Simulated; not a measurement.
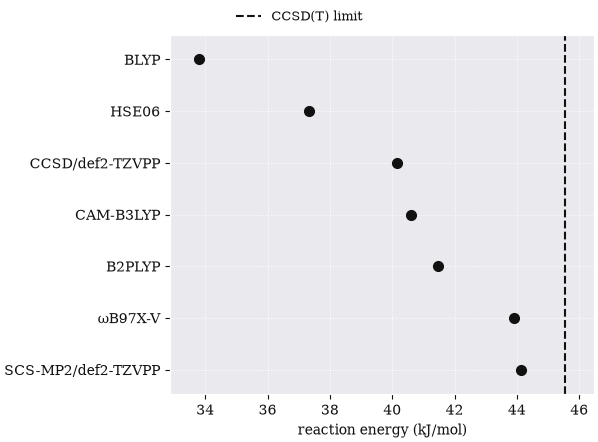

Electronic reaction energy of SiNH₅SO (N[SiH](O)S) + H₂ ([H][H]) → SiH₄SO (O[SiH2]S) + NH₃ (N) (SMILES in brackets) at several levels (functionals in def2-TZVPP unless a basis is named), isolated molecules at PBE0-D4 triple-zeta geometries, minima by their frequencies, no zero-point or thermal terms. The line is frozen-core CCSD(T) at the basis limit (MP2 extrapolated from triple and quadruple zeta, plus CCSD(T) less MP2 in a smaller set). B2PLYP holds a correlation term that converges slowly with the basis, so part of the distance to the limit is basis error. No dispersion term is added to BLYP, HSE06, CAM-B3LYP and B2PLYP. The distance of CCSD/def2-TZVPP and SCS-MP2/def2-TZVPP to the limit includes basis error.

### Which level comes closest to the line (CCSD(T) limit), and which misses most?

Closest SCS-MP2/def2-TZVPP (44.1 kJ/mol), against 45.6 kJ/mol; farthest BLYP (33.8 kJ/mol).

### What do zero-point energy and temperature add?

Zero-point change 17.0 kJ/mol; at 298.15 K and 1 bar the CCSD(T) limit plus thermal terms gives an enthalpy of reaction of 59.2 and a free energy of 51.7 kJ/mol (harmonic PBE0-D4 modes, ideal gas).
